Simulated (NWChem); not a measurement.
# A workflow on the pair CH5AlO···CH2BN

Aim: the energy (singlet C2H7AlBNO, HF/3-21G), then a single-point energy (singlet CH5AlO, HF/3-21G), then a single-point energy (singlet CH2BN, HF/3-21G), then the energy (singlet CH5AlO, HF/3-21G), then the energy (singlet CH2BN, HF/3-21G) of C2H7AlBNO and its partners. 

The calculation is run with NWChem 7.3.0.

## 1. The structure to begin with

C2H7AlBNO: 13 atoms, total charge 0, spin state singlet. The two molecules were placed rigidly side by side, at 0.8 times their contact distance; the pair isn't optimised.

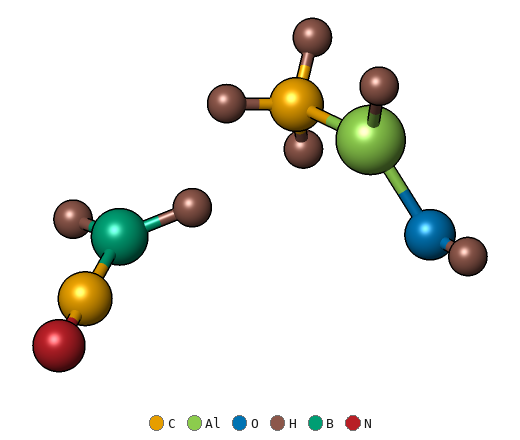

The structure, seen from a chosen angle (carbon amber, aluminium green, oxygen blue, hydrogen brown, boron teal, nitrogen red).

## 2. A single-point energy at HF/3-21G (run 1)

Input file geom.nw:

```
start geom
memory stack 880 mb heap 220 mb global 1100 mb
charge 0

geometry units atomic noautosym nocenter noautoz
C     -1.49178760     1.86958164    -0.12077240
Al     1.07370459    -0.73143739    -0.44013611
O      1.00737520    -3.15444423     1.67012105
H     -0.63611961     3.70696236     0.29534530
H     -2.84010719     1.44099176     1.38193782
H     -2.54587683     2.10164001    -1.88558762
H      3.22251217    -0.73200431    -2.53829903
H      2.21037485    -4.50125204     1.63742879
B     -2.51418612     5.71919942     5.45962664
C     -0.03711422     5.89280856     6.90951901
N      1.84133024     6.02476814     8.00913175
H     -2.82733264     3.99977542     4.04860594
H     -4.07062125     7.30721188     5.77628805
end

basis spherical bse
* library 3-21G
end

scf
thresh 1e-08
maxiter 80
print low
end

task scf energy
```

The run is started by

```bash
$ nwchem geom.nw > geom.out
```

The program printed:

```text
[...]
  functions       =    72
[...]
  wavefunction    = RHF
[...]
         Total SCF energy =   -473.125400458213
      One-electron energy =  -1073.009516764496
      Two-electron energy =    387.562143133260
 Nuclear repulsion energy =    212.321973173022
        Time for solution =      6.4s
 Task  times  cpu:        6.6s     wall:        6.6s
[...]
```

Wall time 7.2 s (1 thread of Intel Xeon Platinum 8259CL at 2.50GHz (Skylake/Cascade Lake), shared host); peak memory 0.097 GiB.

## 3. CH5AlO: a single-point energy at HF/3-21G (run 2)

Input file ch5alo.nw:

```
start ch5alo
memory stack 880 mb heap 220 mb global 1100 mb
charge 0

geometry units bohr noautosym nocenter noautoz
 C     -1.49178760     1.86958164    -0.12077240
 Al     1.07370459    -0.73143739    -0.44013611
 O      1.00737520    -3.15444423     1.67012105
 H     -0.63611961     3.70696236     0.29534530
 H     -2.84010719     1.44099176     1.38193782
 H     -2.54587683     2.10164001    -1.88558762
 H      3.22251217    -0.73200431    -2.53829903
 H      2.21037485    -4.50125204     1.63742879
end

basis spherical bse
 * library 3-21G
end

scf
 thresh 1e-08
 maxiter 80
 print low
end

task scf energy
```

The run is started by

```bash
$ nwchem ch5alo.nw > ch5alo.out
```

The program printed:

```text
[...]
  functions       =    41
[...]
  wavefunction    = RHF
[...]
         Total SCF energy =   -355.649390030498
      One-electron energy =   -689.783921533189
      Two-electron energy =    235.158011861550
 Nuclear repulsion energy =     98.976519641141
        Time for solution =      1.3s
 Task  times  cpu:        1.3s     wall:        1.3s
[...]
```

Run time: 1.9 s. Hardware: 1 thread of Intel Xeon Platinum 8259CL at 2.50GHz (Skylake/Cascade Lake), shared host; peak memory 0.098 GiB.

## 4. CH2BN: the energy at HF/3-21G (run 3)

Input file m1.nw:

```
start m1
title "CH2BN energy"
memory stack 880 mb heap 220 mb global 1100 mb
geometry units atomic noautosym nocenter noautoz
  B   -2.51418612   5.71919942   5.45962664
  C   -0.03711422   5.89280856   6.90951901
  N    1.84133024   6.02476814   8.00913175
  H   -2.82733264   3.99977542   4.04860594
  H   -4.07062125   7.30721188   5.77628805
end
basis spherical bse
  B library 3-21G
  C library 3-21G
  N library 3-21G
  H library 3-21G
end
scf
  thresh 1e-08
  maxiter 80
  print low
end
task scf energy
```

The run is started by

```bash
$ nwchem m1.nw > m1.out
```

The program printed:

```text
[...]
  functions       =    31
[...]
  wavefunction    = RHF
[...]
         Total SCF energy =   -117.480354936555
      One-electron energy =   -249.049629385402
      Two-electron energy =     85.362012320801
 Nuclear repulsion energy =     46.207262128046
        Time for solution =      0.6s
 Task  times  cpu:        0.6s     wall:        0.6s
[...]
```

Run time: 1.2 s. Hardware: 1 thread of Intel Xeon Platinum 8259CL at 2.50GHz (Skylake/Cascade Lake), shared host; peak memory 0.098 GiB.

## 5. CH5AlO among ghost functions: the energy at HF/3-21G (with ghost functions) (run 4)

Input file ch5alo.nw:

```
start ch5alo
title "CH5AlO"
memory stack 880 mb heap 220 mb global 1100 mb

geometry units angstroms noautosym nocenter noautoz
 C     -0.789420     0.989340    -0.063910
 Al     0.568180    -0.387060    -0.232910
 O      0.533080    -1.669260     0.883790
 H     -0.336620     1.961640     0.156290
 H     -1.502920     0.762540     0.731290
 H     -1.347220     1.112140    -0.997810
 H      1.705280    -0.387360    -1.343210
 H      1.169680    -2.381960     0.866490
 bqB     -1.330450     3.026470     2.889110
 bqC     -0.019640     3.118340     3.656360
 bqN      0.974390     3.188170     4.238250
 bqH     -1.496160     2.116590     2.142430
 bqH     -2.154080     3.866810     3.056680
end

basis "ao basis" spherical bse
 C library 3-21G
 Al library 3-21G
 O library 3-21G
 H library 3-21G
 bqB library B 3-21G
 bqC library C 3-21G
 bqN library N 3-21G
 bqH library H 3-21G
end

scf
 thresh 1e-08
 maxiter 80
 print low
end

task scf energy
```

The run is started by

```bash
$ nwchem ch5alo.nw > ch5alo.out
```

The program printed:

```text
[...]
  functions       =    72
[...]
  wavefunction    = RHF
[...]
         Total SCF energy =   -355.650062835431
      One-electron energy =   -689.769339141485
      Two-electron energy =    235.142749547468
 Nuclear repulsion energy =     98.976526758586
        Time for solution =      4.4s
 Task  times  cpu:        4.5s     wall:        4.5s
[...]
```

Run time: 5.4 s. Hardware: 1 thread of Intel Xeon Platinum 8259CL at 2.50GHz (Skylake/Cascade Lake), shared host; peak memory 0.097 GiB.

## 6. CH2BN among ghost functions: a single-point energy at HF/3-21G (with ghost functions) (run 5)

Input file mymol.nw:

```
start mymol
memory total 2200 mb
geometry units angstrom noautosym nocenter noautoz
B       -1.330450       3.026470       2.889110
C       -0.019640       3.118340       3.656360
N        0.974390       3.188170       4.238250
H       -1.496160       2.116590       2.142430
H       -2.154080       3.866810       3.056680
bqC     -0.789420     0.989340    -0.063910
bqAl     0.568180    -0.387060    -0.232910
bqO      0.533080    -1.669260     0.883790
bqH     -0.336620     1.961640     0.156290
bqH     -1.502920     0.762540     0.731290
bqH     -1.347220     1.112140    -0.997810
bqH      1.705280    -0.387360    -1.343210
bqH      1.169680    -2.381960     0.866490
end
basis spherical bse
B library 3-21G
C library 3-21G
N library 3-21G
H library 3-21G
bqC library C 3-21G
bqAl library Al 3-21G
bqO library O 3-21G
bqH library H 3-21G
end
scf
thresh 1e-08
maxiter 80
noprint "final vectors analysis"
end
task scf energy
```

The run is started by

```bash
$ nwchem mymol.nw > mymol.out
```

The program printed:

```text
[...]
  functions       =    72
[...]
  wavefunction    = RHF
[...]
         Total SCF energy =   -117.480635072427
      One-electron energy =   -249.049101787654
      Two-electron energy =     85.361201227791
 Nuclear repulsion energy =     46.207265487436
        Time for solution =      4.6s
[...]
```

It took 5.4 s on 1 thread of Intel Xeon Platinum 8259CL at 2.50GHz (Skylake/Cascade Lake), shared host; peak memory 0.098 GiB.

## 7. Results

```
                                                                                                                   quantity          value
                                                                                              run 1, HF/3-21G: total energy  -473.12540 Eh
                                                                                                       CH5AlO: total energy  -355.64939 Eh
                                                                                                        CH2BN: total energy  -117.48035 Eh
                                                                                 CH5AlO among ghost functions: total energy  -355.65006 Eh
                                                                                  CH2BN among ghost functions: total energy  -117.48064 Eh
                                                                                 CH2BN among ghost functions: dipole moment         2.73 D
              interaction energy of the rigid parts CH5AlO and CH2BN (parts in their own basis; closest atoms 1.96 Å apart)       0.118 eV
interaction energy of the rigid parts CH5AlO and CH2BN (parts in the whole basis, counterpoise; closest atoms 1.96 Å apart)       0.144 eV
```

In words: The interaction energy of the rigid parts CH5AlO and CH2BN (parts in their own basis; closest atoms 1.96 Å apart) is 0.12 eV (11.4 kJ/mol): the parts repel at this shape. Without counterpoise this holds the superposition error of the basis. The interaction energy of the rigid parts CH5AlO and CH2BN (parts in the whole basis, counterpoise; closest atoms 1.96 Å apart) is 0.14 eV (3.3 kcal/mol): the parts repel at this shape. The basis-set superposition error is 2.5 kJ/mol.
